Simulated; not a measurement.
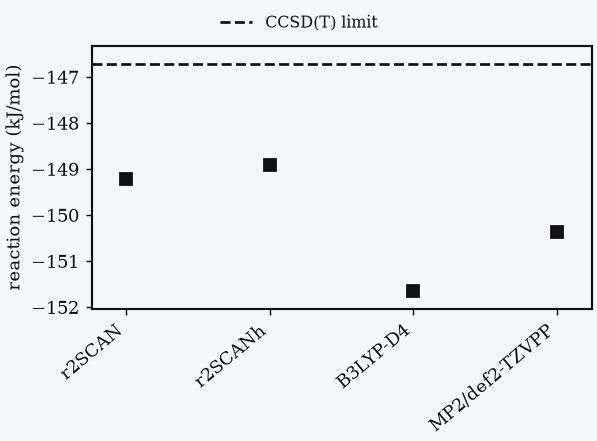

Electronic reaction energy of C₂H₆BF (CBCF) + NH₃ (N) → CH₅BFN (NBCF) + CH₄ (C) (SMILES in brackets) at several levels (functionals in def2-TZVPP unless a basis is named), isolated molecules at PBE0-D4 triple-zeta geometries, minima by their frequencies, no zero-point or thermal terms. The line is frozen-core CCSD(T) at the basis limit (MP2 extrapolated from triple and quadruple zeta, plus CCSD(T) less MP2 in a smaller set). No dispersion term is added to r2SCAN and r2SCANh. The distance of MP2/def2-TZVPP to the limit includes basis error.

Question: What do zero-point energy and temperature add?

Answer: Zero-point change 7.6 kJ/mol; at 298.15 K and 1 bar the CCSD(T) limit plus thermal terms gives an enthalpy of reaction of −141.4 and a free energy of −134.0 kJ/mol (harmonic PBE0-D4 modes, ideal gas).

Question: Give the values.

Answer:
```
         level  kJ/mol  less CCSD(T) limit
        r2SCAN  −149.2                −2.5
       r2SCANh  −148.9                −2.2
      B3LYP-D4  −151.6                −4.9
MP2/def2-TZVPP  −150.4                −3.6
 CCSD(T) limit  −146.7                 0.0
```

Known limits of this run: one conformer of each flexible molecule.
